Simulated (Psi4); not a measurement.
C2H7AlO: excited-state calculation

- system: C2H7AlO
- method: TDA (B3LYP)/def2-SVP, RKS (Psi4 1.11)

The geometry comes from this level: PBE0-D4/def2-TZVP.

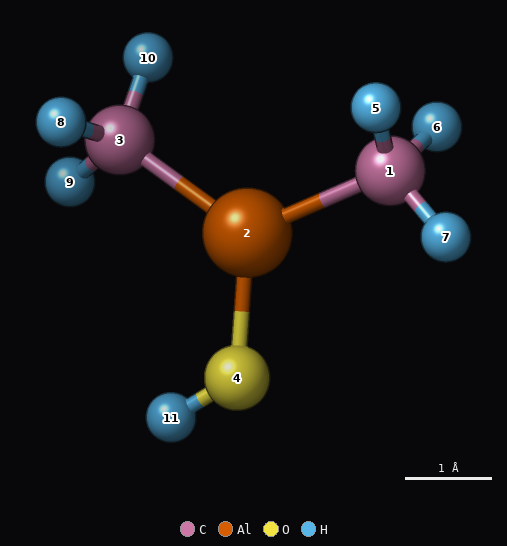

Fig. 1: The structure (ball-and-stick view, seen at a tilt; atoms are numbered from 1 in the order of the input). Sticks mark near contacts.

## Results in brief

| quantity | value |
| --- | --- |
| outcome | converged |
| total energy | −397.977644 hartree |
| basis functions | 95 |
| HOMO | −7.29 eV |
| LUMO | 0.03 eV |
| dipole moment | 1.34 D |
| lowest excitation | 6.12 eV |
| hardware | 1 thread of Intel Xeon @ 2.50GHz (Skylake/Cascade Lake), 160 GiB of memory available, shared host |
| wall time | 68 s |
| peak memory | 0.82 GiB |

## Input (calc.py)
```python
import psi4

psi4.set_memory('1600 MB')
psi4.set_num_threads(1)
psi4.set_output_file('run.log', False)

m = psi4.geometry("""
0 1
C     -0.015900     1.513700    -1.055700
Al    -0.229400    -0.242300    -0.246600
C      0.537500    -0.754200     1.475800
O     -1.135900    -1.369900    -1.148400
H      1.037800     1.807200    -1.105000
H     -0.523000     2.283700    -0.464200
H     -0.425500     1.548200    -2.067700
H      1.530400    -1.197100     1.337200
H     -0.068800    -1.495100     2.004500
H      0.667000     0.108000     2.136200
H     -1.308600    -2.259500    -0.845500
symmetry c1
""")

psi4.set_options({
    'basis': 'def2-SVP',
    'puream': True,
    'scf_type': 'pk',
    'dft_radial_points': 99,
    'dft_spherical_points': 590,
    'd_convergence': 1e-06,
    'e_convergence': 1e-06,
    'save_jk': True,
})

from psi4.driver.procrouting.response.scf_response import tdscf_excitations
e_tot, wfn = psi4.energy('b3lyp', molecule=m, return_wfn=True)
states = tdscf_excitations(wfn, states=4, tda=True)
for k, s in enumerate(states, 1):
    print(f"root {k}: {s['EXCITATION ENERGY'] * 27.211386:.4f} eV  f = {s['OSCILLATOR STRENGTH (LEN)']:.4f}  {s['SYMMETRY']}")
print('E =', round(e_tot, 9))
```

Launched with:
```bash
python calc.py
```

## Output
```
:03:00:07,22 INFO     [psi4.driver.driver:534] Return energy(): -397.97764366352476

    h
    h
    h

    -----------------------------------------------------------------------

    Memory:     1.5 GiB
    Threads:    1
                ecpint, einsums, f̶o̶r̶t̶e̶, gauxc, gcp, g̶d̶m̶a̶, geometric, g̶p̶u̶_̶d̶f̶c̶c̶,
                i̶n̶t̶e̶g̶r̶a̶t̶o̶r̶x̶x̶, i̶p̶i̶, libefp, m̶d̶i̶, m̶p̶2̶d̶, m̶r̶c̶c̶, ooo,
                o̶p̶e̶n̶f̶e̶r̶m̶i̶o̶n̶p̶s̶i̶4̶, pcmsolver, p̶s̶i̶4̶f̶o̶c̶k̶c̶i̶, p̶s̶i̶x̶a̶s̶,
                p̶y̶e̶i̶n̶s̶u̶m̶s̶, r̶e̶s̶p̶, s̶i̶m̶i̶n̶t̶, s̶n̶s̶m̶p̶2̶,
                v̶2̶r̶d̶m̶_̶c̶a̶s̶s̶c̶f̶

   => Loading Basis Set <=

    Name: DEF2-SVP
    Role: ORBITAL
    Keyword: BASIS

         ---------------------------------------------------------
                                   SCF
                              RKS Reference
                        1 Threads,   1525 MiB Core
         ---------------------------------------------------------

  ==> Geometry <==

    Molecular point group: c1
    Full point group: C1

    Geometry (in Angstrom), charge = 0, multiplicity = 1:

       Center              X                  Y                   Z               Mass
    ------------   -----------------  -----------------  -----------------  -----------------
         C            0.216198987555     1.764046194428    -0.799352537618    12.000000000000
         AL           0.002698987555     0.008046194428     0.009747462382    26.981538530000
         C            0.769598987555    -0.503853805572     1.732147462382    12.000000000000
         O           -0.903801012445    -1.119553805572    -0.892052537618    15.994914619570
         H            1.269898987555     2.057546194428    -0.848652537618     1.007825032230
         H           -0.290901012445     2.534046194428    -0.207852537618     1.007825032230
         H           -0.193401012445     1.798546194428    -1.811352537618     1.007825032230
         H            1.762498987555    -0.946753805572     1.593547462382     1.007825032230
         H            0.163298987555    -1.244753805572     2.260847462382     1.007825032230
         H            0.899098987555     0.358346194428     2.392547462382     1.007825032230
         H           -1.076501012445    -2.009153805572    -0.589152537618     1.007825032230

  Running in c1 symmetry.

  Rotational constants: A =      0.19935  B =      0.16598  C =      0.09369 [cm^-1]
  Rotational constants: A =   5976.25528  B =   4975.92339  C =   2808.74894 [MHz]
  Nuclear repulsion =  154.609069676539661

  Charge       = 0
  Multiplicity = 1
  Electrons    = 40
  Nalpha       = 20
  Nbeta        = 20

  ==> Algorithm <==

  SCF Algorithm Type is PK.
  DIIS enabled.
  MOM disabled.
  Fractional occupation disabled.
  Guess Type is SAD.
  Energy threshold   = 1.00e-06
  Density threshold  = 1.00e-06
  Integral threshold = 1.00e-12

  ==> Primary Basis <==

  Basis Set: DEF2-SVP
    Blend: DEF2-SVP
    Number of shells: 47
    Number of basis functions: 95
    Number of Cartesian functions: 99
    Spherical Harmonics?: true
    Max angular momentum: 2

  ==> DFT Potential <==

   => LibXC <=

    Version 7.1.2

   => Composite Functional: B3LYP <=

    B3LYP Hyb-GGA Exchange-Correlation Functional

    Deriv               =              1
    GGA                 =           TRUE
    Meta                =          FALSE

    Exchange Hybrid     =           TRUE
    MP2 Hybrid          =          FALSE

   => Exchange Functionals <=

    0.0800   Slater exchange
    0.7200         Becke 88

   => Exact (HF) Exchange <=

    0.2000               HF

   => Correlation Functionals <=

    0.1900   Vosko, Wilk & Nusair (VWN5_RPA)
    0.8100   Lee, Yang & Parr

   => LibXC Density Thresholds  <==

    XC_HYB_GGA_XC_B3LYP:  1.00E-15

   => Molecular Quadrature <=

    Radial Scheme          =       TREUTLER
    Pruning Scheme         =           NONE
    Nuclear Scheme         =       TREUTLER

    Blocking Scheme        =         OCTREE
    BS radius alpha        =              1
    Pruning alpha          =              1
    Radial Points          =             99
    Spherical Points       =            590
    Total Points           =         609490
    Total Blocks           =           4275
    Max Points             =            256
    Max Functions          =             94
    Weights Tolerance      =       1.00E-15

  ==> Integral Setup <==

  Using in-core PK algorithm.
   Calculation information:
      Number of atoms:                  11
      Number of AO shells:              47
      Number of primitives:             89
      Number of atomic orbitals:        99
      Number of basis functions:        95

      Integral cutoff                 1.00e-12
      Number of threads:                 1

  Performing in-core PK
  Using 20798160 doubles for integral storage.
  We computed 570198 shell quartets total.
  Whereas there are 636756 unique shell quartets.

  ==> DiskJK: Disk-Based J/K Matrices <==

    J tasked:                  Yes
    K tasked:                  Yes
    wK tasked:                  No
    Memory [MiB]:              621
    Schwarz Cutoff:          1E-12

  Cached 33.3% of DFT collocation blocks in 0.385 [GiB].

  Minimum eigenvalue in the overlap matrix is 1.3446868810E-02.
  Reciprocal condition number of the overlap matrix is 2.4875803062E-03.
    Using symmetric orthogonalization.

  ==> Pre-Iterations <==

  SCF Guess: Superposition of Atomic Densities via on-the-fly atomic UHF (no occupation information).

   -------------------------
    Irrep   Nso     Nmo
   -------------------------
     A         95      95
   -------------------------
    Total      95      95
   -------------------------

  ==> Iterations <==

                        Total Energy        Delta E     RMS |[F,P]|

   @RKS iter SAD:  -397.04426205224360   -3.97044e+02   0.00000e+00
   @RKS iter   1:  -397.29829112722109   -2.54029e-01   1.25366e-02 DIIS/ADIIS
   @RKS iter   2:  -396.60130865627036    6.96982e-01   1.73840e-02 DIIS/ADIIS
   @RKS iter   3:  -397.93261287464634   -1.33130e+00   3.33522e-03 DIIS/ADIIS
   @RKS iter   4:  -397.97376809220702   -4.11552e-02   9.46200e-04 DIIS/ADIIS
   @RKS iter   5:  -397.97762735915830   -3.85927e-03   6.23873e-05 DIIS
   @RKS iter   6:  -397.97764222584942   -1.48667e-05   1.75088e-05 DIIS
   @RKS iter   7:  -397.97764348272591   -1.25688e-06   5.94981e-06 DIIS
   @RKS iter   8:  -397.97764365488655   -1.72161e-07   1.29703e-06 DIIS
   @RKS iter   9:  -397.97764366352476   -8.63821e-09   2.23444e-07 DIIS
  Energy and wave function converged.

  ==> Post-Iterations <==

   Electrons on quadrature grid:
      Ntotal   =   39.9999989327 ; deviation = -1.067e-06

    Orbital Energies [Eh]
    ---------------------

    Doubly Occupied:

       1A    -56.006241     2A    -19.104033     3A    -10.154652
       4A    -10.149280     5A     -4.109921     6A     -2.670322
       7A     -2.663991     8A     -2.661712     9A     -0.942948
      10A     -0.669921    11A     -0.659738    12A     -0.485282
      13A     -0.393067    14A     -0.391640    15A     -0.383618
      16A     -0.382865    17A     -0.352850    18A     -0.309681
      19A     -0.308120    20A     -0.267900

    Virtual:

      21A      0.001079    22A      0.008083    23A      0.067325
      24A      0.086148    25A      0.115149    26A      0.128644
      27A      0.137178    28A      0.146199    29A      0.149452
      30A      0.164868    31A      0.197951    32A      0.211656
      33A      0.347214    34A      0.368238    35A      0.381099
      36A      0.419927    37A      0.458396    38A      0.494664
      39A      0.511526    40A      0.549811    41A      0.564973
      42A      0.584676    43A      0.621344    44A      0.657216
      45A      0.662543    46A      0.681337    47A      0.687081
      48A      0.690615    49A      0.694314    50A      0.704478
      51A      0.717109    52A      0.830447    53A      0.849394
      54A      0.877581    55A      0.894022    56A      1.019713
      57A      1.084580    58A      1.141697    59A      1.204403
      60A      1.243967    61A      1.251252    62A      1.354799
      63A      1.365525    64A      1.495308    65A      1.547107
      66A      1.551545    67A      1.744770    68A      1.760604
      69A      1.767885    70A      1.771905    71A      1.782505
      72A      1.834932    73A      1.883509    74A      1.943790
      75A      1.960606    76A      1.970001    77A      2.001126
      78A      2.244670    79A      2.273268    80A      2.287480
      81A      2.431759    82A      2.441814    83A      2.451766
      84A      2.458654    85A      2.683009    86A      2.694264
      87A      2.715204    88A      2.872316    89A      2.921570
      90A      2.931980    91A      2.937956    92A      2.944234
      93A      2.987658    94A      3.154956    95A      3.719219

    Final Occupation by Irrep:
              A
    DOCC [    20 ]
    NA   [    20 ]
    NB   [    20 ]

  @RKS Final Energy:  -397.97764366352476

   => Energetics <=

    Nuclear Repulsion Energy =            154.6090696765396615
    One-Electron Energy =                -855.4415648223435937
    Two-Electron Energy =                 335.8070506181114752
    DFT Exchange-Correlation Energy =     -32.9521991358323021
    Empirical Dispersion Energy =           0.0000000000000000
    VV10 Nonlocal Energy =                  0.0000000000000000
    Total Energy =                       -397.9776436635247592

Computation Completed

Properties will be evaluated at   0.000000,   0.000000,   0.000000 [a0]

Properties computed using the SCF density matrix

 Multipole Moments:

 ------------------------------------------------------------------------------------
     Multipole            Electronic (a.u.)      Nuclear  (a.u.)        Total (a.u.)
 ------------------------------------------------------------------------------------

 L = 1.  Multiply by 2.5417464519 to convert [e a0] to [Debye]
 Dipole X            :         -2.2333688            2.3686952            0.1353263
 Dipole Y            :         -2.6437497            2.3756650           -0.2680847
 Dipole Z            :         -2.1666063            2.6021500            0.4355437
 Magnitude           :                                                    0.5290378

 ------------------------------------------------------------------------------------

	total time  =         24 seconds =       0.40 minutes

******************************************************************************************
**********                               WARNING                                **********
**********       The names of excited state variables changed between 1.5       **********
**********     and 1.6. For a quick solution, remove the symmetry specifier     **********
**********   from the variable name. For full details, see 'Notes on Psivars'   **********
**********                        in the documentation.                         **********
******************************************************************************************

         ---------------------------------------------------------
                         TDSCF excitation energies
         ---------------------------------------------------------

  ==> Options <==

     Residual threshold  : 1.0000e-04
     Initial guess       : denominators
     Reference           : RHF
     Solver type         : TDA (Davidson)

  ==> Requested Excitations <==

      4 singlet states with A symmetry

  ==> Seeking the lowest 4 singlet states with A symmetry

                         Generalized Davidson Solver

  ==> Options <==

    Max number of iterations        = 60
    Eigenvector tolerance           = 1.0000e-04
    Max number of expansion vectors = 800

  => Iterations <=
                           Max[D[value]]     Max[|R|]   # vectors
  DavidsonSolver iter   1:   2.77157e-01  7.91232e-02     16
  DavidsonSolver iter   2:   7.57984e-03  1.67236e-02     20
  DavidsonSolver iter   3:   2.67931e-04  2.41952e-03     24
  DavidsonSolver iter   4:   1.32291e-05  1.21497e-03     28
  DavidsonSolver iter   5:   2.23170e-06  3.71563e-04     32
  DavidsonSolver iter   6:   1.84825e-07  7.50715e-05     33      Converged

******************************************************************************************
**********                               WARNING                                **********
**********  Length-gauge rotatory strengths are **NOT** gauge-origin invariant  **********
******************************************************************************************

                                    Excitation Energy         Total Energy        Oscillator Strength             Rotatory Strength
     #   Sym: GS->ES (Trans)        au              eV              au          au (length)    au (velocity)    au (length)    au (velocity)
    ---- -------------------- --------------- --------------- --------------- --------------- --------------- --------------- ---------------
     1        A->A (1 A)       0.22483         6.11805        -397.75281       0.0002          0.0001          0.0010          0.0017
     2        A->A (1 A)       0.24823         6.75467        -397.72941       0.1589          0.1712         -0.0086         -0.0104
     3        A->A (1 A)       0.26620         7.24367        -397.71144       0.0051          0.0004         -0.0071         -0.0036
     4        A->A (1 A)       0.27582         7.50535        -397.70183       0.0434          0.0385         -0.0408         -0.0304

Contributing excitations
Only contributions with abs(coeff) > 1.00e-01 will be printed:

Excited State    1 (1 A):   0.22483 au   202.65 nm f = 0.0002
  Sums of squares: Xssq =  1.000000e+00
     20a  ->  21a     0.994345 (98.872%)

Excited State    2 (1 A):   0.24823 au   183.55 nm f = 0.1589
  Sums of squares: Xssq =  1.000000e+00
     20a  ->  22a    -0.981978 (96.428%)

Excited State    3 (1 A):   0.26620 au   171.16 nm f = 0.0051
  Sums of squares: Xssq =  1.000000e+00
     17a  ->  21a     0.120967 ( 1.463%)
     18a  ->  21a    -0.953210 (90.861%)
     19a  ->  21a    -0.125047 ( 1.564%)
     19a  ->  22a    -0.217238 ( 4.719%)

Excited State    4 (1 A):   0.27582 au   165.19 nm f = 0.0434
  Sums of squares: Xssq =  1.000000e+00
     17a  ->  21a    -0.141744 ( 2.009%)
     18a  ->  21a     0.238593 ( 5.693%)
     18a  ->  22a     0.309674 ( 9.590%)
     19a  ->  21a    -0.251515 ( 6.326%)
     19a  ->  22a    -0.857960 (73.609%)
     19a  ->  23a     0.129599 ( 1.680%)

******************************************************************************************
**********                               WARNING                                **********
**********       The names of excited state variables changed between 1.5       **********
**********     and 1.6. For a quick solution, remove the symmetry specifier     **********
**********   from the variable name. For full details, see 'Notes on Psivars'   **********
**********                        in the documentation.                         **********
******************************************************************************************
```

## Standard output
```
root 1: 6.1181 eV  f = 0.0002  A
root 2: 6.7547 eV  f = 0.1589  A
root 3: 7.2437 eV  f = 0.0051  A
root 4: 7.5054 eV  f = 0.0434  A
E = -397.977643664
```

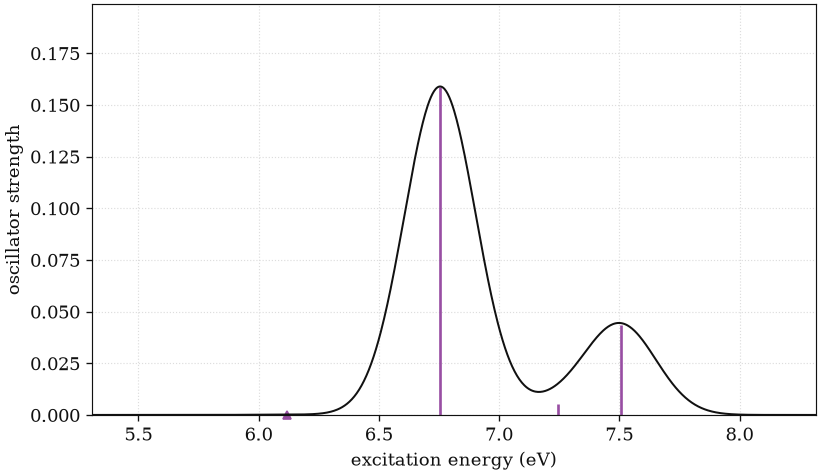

Fig. 2: Computed excitations as sticks (degenerate states added up, dark ones marked on the axis), with a Gaussian envelope of 0.35 eV full width at half maximum, scaled to the tallest. Of the 4 states the lowest lies at 6.12 eV (f = 0.000); the strongest line is at 6.75 eV, or 184 nm (f = 0.159).

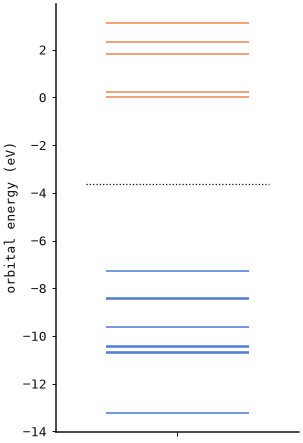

Fig. 3: Orbital energies near the frontier; the dotted line parts filled from empty levels, and levels within 0.02 eV of each other stand side by side. Highest filled −7.29 eV, lowest empty 0.03 eV, 7.32 eV apart.
